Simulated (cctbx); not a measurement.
# Structure factors of GeI₂: free atoms against the crystal

GeI₂, trigonal, space group P3̄m1 (No. 164), a = 4.288 Å and c = 7.807 Å. Static structure factors of the conventional cell, from a PBE density from GPAW (a 450 eV cutoff and 5 × 5 × 3 k-points), are set against those of free spherical atoms at the same places. The geometry is the one relaxed with PBE. The right panel gives the relative changes of the structure factors for X-rays and for electrons, without the weakest reflections.

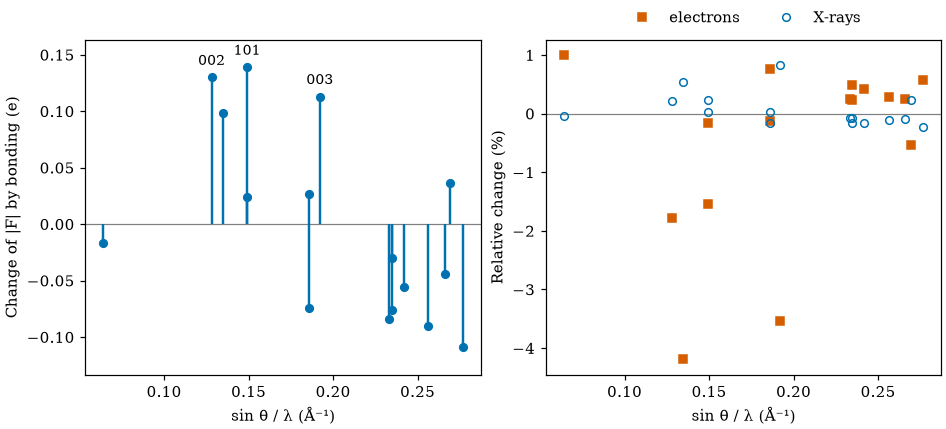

Among the reflections shown the largest change is on 101: |F| goes from 58.02 to 58.16 e, a change of +0.2 %. Electrons feel the nuclei and the electrons together, and at low angles the two nearly cancel, so the same change of density weighs more: for electrons the structure factor of 100 changes by −4.2 %, for X-rays by 0.5 %.

The structure is taken as given: this run doesn't tell whether it is the form that the compound takes at room conditions.

Unless a measurement is named, the values are calculated.

Wall times in the study that this comes from, which may hold more runs than are used here (GeI2), all on 1 thread of Intel Xeon at 2.80GHz (Skylake/Cascade Lake), shared host:

| program | run | level | atoms | k-mesh | cutoff | wall time |
| --- | --- | --- | --- | --- | --- | --- |
| GPAW | SCF and density | PBE | 3 | 5×5×3 | 450 eV | 18 s |
| cctbx | structure factors | – | – | – | – | 0.48 s |

Each time is that of one step. Some steps read the files of earlier runs, which need not all be listed here.
